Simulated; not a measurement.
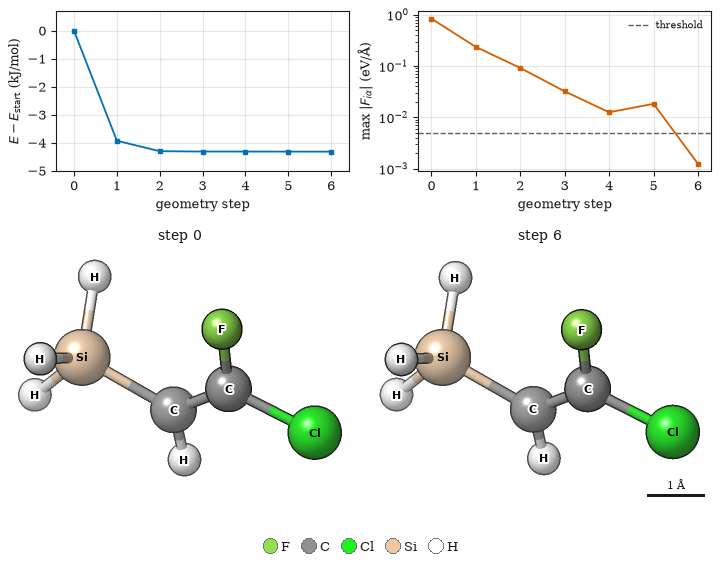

First and last geometry of a relaxation of C$_{2}$H$_{4}$ClFSi, with the history of the run. A ball-and-stick model, seen from a free direction.

The start comes from PBE-D4/def2-SVP.

All numbers below come from RKS PBE0-D4/def2-TZVP. Set-up: force threshold 0.005 eV/Å; at most 150 steps.

Read the history and describe the run.

It converged. The energy falls by 4.31 kJ/mol in 6 geometry steps. Largest force component: 0.84 eV/Å at the start, 0.0013 eV/Å at the end. The Cl atom moves most after the best rigid fit: 0.038 Å. Largest moves by element: Cl 0.038 Å, H 0.032 Å, F 0.021 Å, C 0.020 Å, Si 0.011 Å. Among the contacts that change: C–C 1.344 → 1.321 Å, C–Cl 1.731 → 1.709 Å, H–Si 1.505 → 1.485 Å, C–H 1.100 → 1.083 Å.

Timing: the PBE0-D4/def2-TZVP relaxation behind this (9 atoms in its input) needed 20 s of wall time on 4 threads of Arm Neoverse V2. The host was shared, and the program was a development build.
